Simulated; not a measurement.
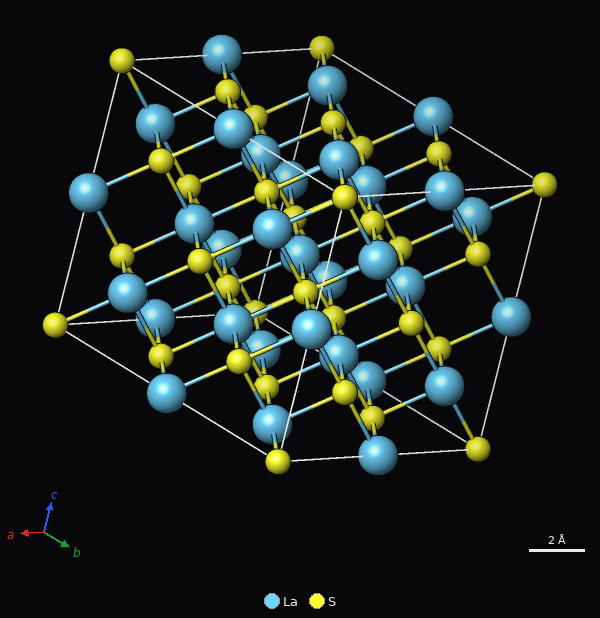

**Figure 1.** The structure (ball-and-stick view of the cell of the calculation, seen at an oblique angle). An atom can appear more than once, as a periodic image. Near neighbours in the periodic cell (some may lie outside the picture): La has 6 S at 2.94 Å; S has 6 La at 2.94 Å.

# LaS: single-point calculation (part 1 of 2)

LaS (Fm-3m, 32 atoms in the cell), computed with DFT, PBE, plane waves, PAW, spin-polarised.

The structure was built on a prototype by a generator; it need not be a known phase.

**Log**
```
Engine: dft, x86_64-unknown-linux-gnu
Pseudopotentials: kind: paw
Pseudopotential: La, paw, valence charge 11, recommended cutoff 420 eV (normal), La.paw
Pseudopotential: S, paw, valence charge 6, recommended cutoff 420 eV (normal), S.paw
Functional definition: PBE
  parameter kappa = 0.804
  parameter beta = 0.06672455060314922
  exchange = pbe_x(kappa = kappa, mu = beta*pi^2/3)
  correlation = pbe_c(beta = beta)
Crystal: 32 atoms, lattice volume = 814.373 Å³
Basis set: ecut = 420 eV, 15947 PW (Γ), exchange–correlation on 144×144×144 points (8 copies of the dense FFT grid, shifted against one another)
Bands: 172, of which v1, the nominal top of the filled ones, is band 136 counted from 1 (135 counted from 0)
Symmetry: 768 space group operations
Space group: Fm-3m (ITA 225), of the structure as read, at distance tolerance 9.3e-5 Å
Magnetic group: BNS 225.116 (UNI 1618), of the structure as read, at distance tolerance 9.3e-5 Å
k-points: 4 of 27
Non-local potential: La, projectors of the file, l = 0: 3, l = 1: 2, l = 2: 2, l = 3: 3
Non-local potential: S, projectors of the file, l = 0: 2, l = 1: 2, l = 2: 2
PAW form: soft (Blöchl's): semilocal exchange-correlation on the pseudo side does not see the compensation charge
PAW one-centre angular grid: La, 590 points (default); XC on 64 Gauss nodes
PAW one-centre angular grid: S, 110 points (default); XC on 64 Gauss nodes
Initial density: superposition of atomic densities (chi_scale 0.1, normalization cell, long waves kept (reshape's long-wave potential 0.00 eV rms))
Starting moments: Σ|m| = 6.4 μB on 32 of 32 sites
Initial wavefunctions: pseudopotential atomic-orbital guess
Functional: x = pbe(κ = 0.804, μ = 0.2195149727645171), c = pbe(β = 0.06672455060314922)
iter 1 solved again at ethr=3.00e-3 eV; its pass at ethr=3.10e-3 eV (dr2=8.16e0 eV) is discarded
SCF iter   1: F=—  HF=-114496.183503 eV  |F-HF|=—  |Δ(HF+E_count)|=         —  Δρ=1.45e-2 (↑1.41e-2 ↓1.45e-2)  dr2=8.19e0  dr2_m=3.58e-1  M=0.642 μB ∫|m|=0.644 μB  β_m=0.30  ethr=3.00e-3  ⟨swp⟩=1.0  Hψ=7354  notcnv=0
Mixer restart at iter 1: flushing history
preconditioner: auto → Kerker (q_TF=auto, 2.273 Å⁻¹)  [metal: Δε(μ)=0.038 eV  Ē_g=10.754 eV  σ=0.050 eV  W_gap=0.39  n_scr=176 (ndim 8)  ℏωp=20.2 eV  f_vac=0.000  D(μ)=21.49/eV (n_scr^D=140)]
spin=Collinear: Kerker preconditioning applied to the charge; magnetization (m = ρ↑ − ρ↓) channel mixes plain (no charge-response kernel on spin).
SCF iter   2: F=—  HF=-114497.566288 eV  |F-HF|=—  |Δ(HF+E_count)|=    1.38e0  Δρ=9.84e-3 (↑9.84e-3 ↓9.45e-3)  dr2=3.12e0  dr2_m=1.91e-1  M=0.507 μB ∫|m|=0.508 μB  β_m=0.55  ethr=3.00e-3  ⟨swp⟩=3.2  Hψ=1986  notcnv=0
preconditioner: auto → Resta (q_TF=auto, 2.273 Å⁻¹)  ε∞=4.4  [insulator: Δε(μ)=0.058 eV  Ē_g=10.979 eV  σ=0.050 eV  W_gap=0.58  n_scr=176 (ndim 8)  ℏωp=20.2 eV  f_vac=0.000  D(μ)=19.34/eV (n_scr^D=134)  ε∞_Penn≈4.4]
spin=Collinear: Resta preconditioning applied to the charge; magnetization (m = ρ↑ − ρ↓) channel mixes plain (no charge-response kernel on spin).
SCF iter   3: F=—  HF=-114503.522160 eV  |F-HF|=—  |Δ(HF+E_count)|=    5.96e0  Δρ=2.61e-3 (↑2.50e-3 ↓2.61e-3)  dr2=2.16e-1  dr2_m=7.49e-3  M=0.171 μB ∫|m|=0.174 μB  β_m=0.73  ethr=1.15e-3  ⟨swp⟩=3.5  Hψ=2266  notcnv=0  defer=188
SCF iter   4: F=—  HF=-114504.057523 eV  |F-HF|=—  |Δ(HF+E_count)|=   5.35e-1  Δρ=5.71e-4 (↑5.66e-4 ↓5.71e-4)  dr2=1.22e-2  dr2_m=5.05e-5  M=0.031 μB ∫|m|=0.042 μB  β_m=0.80  ethr=7.95e-5  ⟨swp⟩=4.0  Hψ=2614  notcnv=0  defer=214
SCF iter   5: F=—  HF=-114504.065109 eV  |F-HF|=—  |Δ(HF+E_count)|=   7.59e-3  Δρ=1.42e-4 (↑1.36e-4 ↓1.42e-4)  dr2=4.72e-4  dr2_m=2.13e-5  M=0.007 μB ∫|m|=0.016 μB  β_m=0.90  ethr=4.49e-6  ⟨swp⟩=2.9  Hψ=1913  notcnv=0  defer=214
SCF iter   6: F=—  HF=-114504.068497 eV  |F-HF|=—  |Δ(HF+E_count)|=   3.39e-3  Δρ=2.61e-5 (↑2.36e-5 ↓2.61e-5)  dr2=1.84e-5  dr2_m=1.98e-7  M=0.004 μB ∫|m|=0.005 μB  β_m=0.95  ethr=1.73e-7  ⟨swp⟩=2.0  Hψ=2456  notcnv=0  defer=214
SCF iter   7: F=—  HF=-114504.068510 eV  |F-HF|=—  |Δ(HF+E_count)|=   1.22e-5  Δρ=3.39e-6 (↑3.39e-6 ↓2.65e-6)  dr2=2.52e-7  dr2_m=1.30e-8  M=0.001 μB ∫|m|=0.002 μB  β_m=0.98  ethr=6.77e-9  ⟨swp⟩=2.5  Hψ=2418  notcnv=0  defer=214
SCF iter   8: F=—  HF=-114504.068510 eV  |F-HF|=—  |Δ(HF+E_count)|=   4.97e-7  Δρ=8.03e-7 (↑8.03e-7 ↓6.67e-7)  dr2=1.09e-8  dr2_m=1.81e-9  M=0.000 μB ∫|m|=0.001 μB  β_m=0.99  ethr=9.27e-11  ⟨swp⟩=2.2  Hψ=2325  notcnv=0  defer=214
SCF iter   9: F=-114504.068510 eV  HF=-114504.068510 eV  |F-HF|=4.07e-10  |Δ(HF+E_count)|=   1.09e-8  Δρ=1.89e-7 (↑1.38e-7 ↓1.89e-7)  dr2=1.85e-10  dr2_m=1.68e-10  M=0.000 μB ∫|m|=0.000 μB  ethr=4.01e-12  ⟨swp⟩=37.8  Hψ=10213  notcnv=0
SCF 1 converged in 9 iterations: F = -114504.068510 eV  dr2 = 1.85e-10
  greatest PAW one-centre occupation: 0.971 electrons in one spin orbital (limit 2), on the La atom at site 15 (counted from 0), in its partial waves of l = 0
WARN: the starting moments were not kept: the SCF closed with an absolute magnetisation of 2.0e-4 μB, where they sum to 6.4 μB in size (32 sites). That is at most 0.1 of that sum. Measured as dr2_m measures the in/out step, that magnetisation stands 1.5e-10 eV from none, at or under the dr2_threshold of 1.0e-7 eV: it is no larger than a step whose dr2_m would equal this threshold. The system may hold no moment; this SCF shows only that its start led to no more than that. To try another start: raise the starting moments (crystal.atoms[].spin, magnetization.per_species, magnetization.initial_magnetization, or on a non-collinear deck that types none of these the spinor_matrix: blocks that start its atoms; where the total moment is fixed, keep their sum and leave initial_magnetization as it is; typed ones take the place of any that the run laid by itself, positive ones on a crystal's lanthanoids without a Hubbard term where scf.initial_density.shell_occupations: [] is typed) or, if the notice of its spin-set hold's release reads "site moments contracting" or "site moments show no strong build", lengthen the hold (scf.mixing.spin_hold: { on: { confirm: 4 } }). Each may lead to a state that holds a moment. A second SCF, from the converged charge density, with the starting moments and any scf.initial_density.shell_occupations laid on it anew, would have followed, and was not run: the deck does not ask for one (magnetization.retry_lost_moments is false, the default). To let it run, set magnetization.retry_lost_moments: true and run the deck again, where that key's refused combinations let it; where memory then withholds it, that run's warning says so.
SCF converged after 9 iterations
Magnetization: 0.0002 μB (136.0001 up, 135.9999 down)
Absolute magnetization: 0.0002 μB (∫|ρ↑−ρ↓|, with the PAW one-centre terms)
Spin contamination: 0.0000 ħ² per cell (⟨S²⟩ above its minimum at these occupations)
Per-site moments (μB) at R_I (Å): [(3.6908020612709396e-6, 1.2133378159443748), (3.69080206128961e-6, 1.2133378159443746), (3.6908020612764792e-6, 1.2133378159443748), (3.690802061248787e-6, 1.213337815944375), (3.6908020612926995e-6, 1.213337815944375), (3.6908020612870125e-6, 1.2133378159443748), (3.6908020612647144e-6, 1.213337815944375), (3.6908020612764792e-6, 1.2133378159443748), (3.6908020612990836e-6, 1.2133378159443748), (3.6908020612926974e-6, 1.2133378159443748), (3.6908020612709396e-6, 1.2133378159443748), (3.690802061264712e-6, 1.2133378159443746), (3.69080206128961e-6, 1.2133378159443746), (3.6908020612990836e-6, 1.2133378159443748), (3.690802061248787e-6, 1.213337815944375), (3.6908020612870125e-6, 1.2133378159443748), (-1.2401148124494447e-6, 1.213337815944375), (-1.240114812486532e-6, 1.2133378159443746), (-1.2401148124344298e-6, 1.2133378159443748), (-1.2401148124387387e-6, 1.2133378159443748), (-1.2401148124844187e-6, 1.2133378159443748), (-1.2401148124892589e-6, 1.2133378159443748), (-1.2401148124352857e-6, 1.2133378159443748), (-1.2401148124344298e-6, 1.2133378159443748), (-1.2401148124880108e-6, 1.213337815944375), (-1.2401148124844196e-6, 1.2133378159443746), (-1.2401148124494458e-6, 1.2133378159443746), (-1.2401148124352866e-6, 1.2133378159443746), (-1.2401148124865312e-6, 1.2133378159443748), (-1.2401148124880108e-6, 1.2133378159443748), (-1.2401148124387397e-6, 1.2133378159443746), (-1.2401148124892589e-6, 1.2133378159443748)]
Free energy (F): -114504.068510 eV
Harris-Foulkes:  -114504.068510 eV  (|F-HF|=4.07e-10)
Internal energy: -114504.042677 eV  (E = F + TS)
E sigma→0 (E₀):  -114504.055593 eV
Entropy (-TS):   -0.025833 eV (-0.807 meV/atom)
Fermi energy:    11.625370 eV
--- Per-component energies (eV) ---
  E_band       = -386.529994
  E_kinetic    = 4808.863585
  E_local      = -6332.270016  (includes V_loc(G=0)·N_el)
  E_nonlocal   = 1994.970636
  E_hartree    = 2019.783365
  E_xc         = -3801.949067
  E_vxc        = -3786.249967  (∫ρ·V_xc dr)
  E_paw        = -96281.210947  (= ΣΔE_a)
  E_vpaw       = -1111.410589  (= ΣTr[D̂ρ^β])
  E_aug_tail   = 0.000023  (compensation charges beyond the density's cutoff)
  E_ewald      = -16912.230256
  E_smearing   = -0.025833  (= −TS)
  E_closure    = 0.000000  (closes the sum)
  Σ components = -114504.068510   (vs F -114504.068510, Δ=0.00e0)
--- Forces (eV/Å), atoms counted from 1 ---
  atom   1  La    -0.00000000     0.00000000     0.00000000
  atom   2  La     0.00000000    -0.00000000    -0.00000000
  atom   3  La     0.00000000     0.00000000    -0.00000000
  atom   4  La    -0.00000000    -0.00000000    -0.00000000
  atom   5  La     0.00000000     0.00000000    -0.00000000
  atom   6  La     0.00000000    -0.00000000     0.00000000
  atom   7  La    -0.00000000     0.00000000     0.00000000
  atom   8  La    -0.00000000     0.00000000    -0.00000000
  atom   9  La    -0.00000000     0.00000000    -0.00000000
  atom  10  La     0.00000000    -0.00000000     0.00000000
  atom  11  La     0.00000000    -0.00000000    -0.00000000
  atom  12  La    -0.00000000    -0.00000000     0.00000000
  atom  13  La    -0.00000000     0.00000000    -0.00000000
  atom  14  La     0.00000000     0.00000000    -0.00000000
  atom  15  La     0.00000000     0.00000000     0.00000000
  atom  16  La    -0.00000000     0.00000000     0.00000000
  atom  17  S      0.00000000    -0.00000000    -0.00000000
  atom  18  S      0.00000000     0.00000000    -0.00000000
  atom  19  S      0.00000000    -0.00000000    -0.00000000
  atom  20  S     -0.00000000     0.00000000    -0.00000000
  atom  21  S      0.00000000    -0.00000000     0.00000000
  atom  22  S     -0.00000000     0.00000000     0.00000000
  atom  23  S      0.00000000    -0.00000000    -0.00000000
  atom  24  S     -0.00000000     0.00000000    -0.00000000
  atom  25  S      0.00000000    -0.00000000     0.00000000
  atom  26  S      0.00000000     0.00000000     0.00000000
  atom  27  S      0.00000000     0.00000000     0.00000000
  atom  28  S     -0.00000000    -0.00000000    -0.00000000
  atom  29  S      0.00000000     0.00000000    -0.00000000
  atom  30  S      0.00000000    -0.00000000    -0.00000000
  atom  31  S      0.00000000    -0.00000000    -0.00000000
  atom  32  S      0.00000000     0.00000000     0.00000000
  max |Σ_I F_I| component: 9.79e-25 eV/Å
--- Stress (GPa, compression-positive) ---
       -0.031371      -0.000000      -0.000000
        0.000000      -0.031371      -0.000000
       -0.000000       0.000000      -0.031371
  P = ⅓ Tr σ = -0.0314 GPa (-0.314 kbar)
--- Band table (eV; the first three rows and the last of 8) ---
```

The run behind this (32 atoms in its input) took 13 s (wall time) on 8 threads of Intel Xeon Platinum 8488C (Sapphire Rapids), with a peak memory of 5.3 GiB. Launch command: `dft run input.yaml --threads 8 --pin off --max-ram 14336MiB --backend cpu --events-out ev --progress --plain --runs-dir out`. The host was shared with other jobs. The program was a development build.
